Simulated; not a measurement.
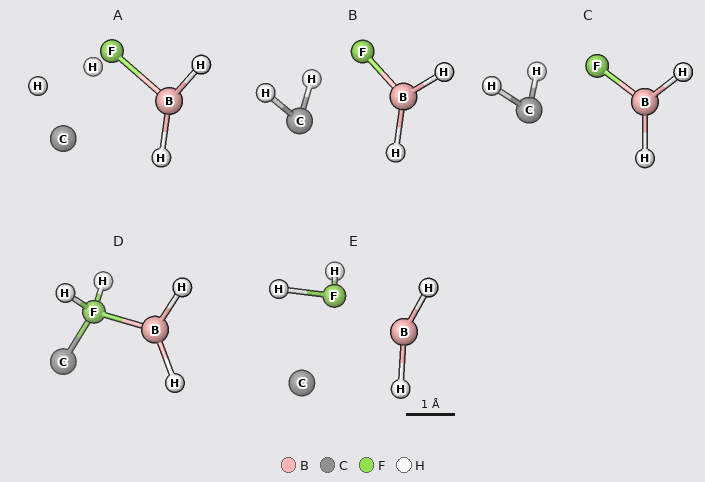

5 geometries from one relaxation of CH₄BF, in shuffled order. A ball-and-stick model, seen at a tilt.

All numbers below come from RKS PBE-D4/def2-SVP. (force threshold 0.03 eV/Å; at most 250 steps)

**Order the frames from highest to lowest energy.**

D, E, A, B, C. They are steps 0, 3, 6, 9, 18, at +1891.6 kJ/mol, +1140.8 kJ/mol, +586.1 kJ/mol, +34.4 kJ/mol relative to the last. After 17 accepted moves (18 points after the start) the energy has fallen by 1891.6 kJ/mol. Largest force component: 12 eV/Å at the start, 0.0051 eV/Å at the end. The line search rejected the trial step at point 11 of the run, counted from 0. The largest moves after the best rigid fit, 1.13 Å, are those of H atoms. By element the largest moves are H 1.13 Å, F 0.98 Å, C 0.54 Å, B 0.51 Å. Among the contacts that change: F–H 0.910 → 2.306 Å, C–H 1.881 → 1.132 Å, C–F 1.386 → 2.056 Å, B–F 1.546 → 1.351 Å. New bonds form: C–H (1.88 → 1.13 Å). Bonds break: C–F (1.39 → 2.06 Å), F–H (0.91 → 2.31 Å). Bond angles that change, for instance: H–B–H 120.6° → 127.6°, F–B–H 122.3° → 118.1°, F–B–H 117.1° → 114.3°.

Time and hardware: the run behind this (7 atoms in its input) took 37 s (wall time) on 2 threads of Intel Xeon Platinum 8259CL. Command: `dft run in.yaml --threads 2 --pin off --events-out ev --progress --plain --max-ram 4352MiB`. The host was shared, so the time is rough. The program was a development build.
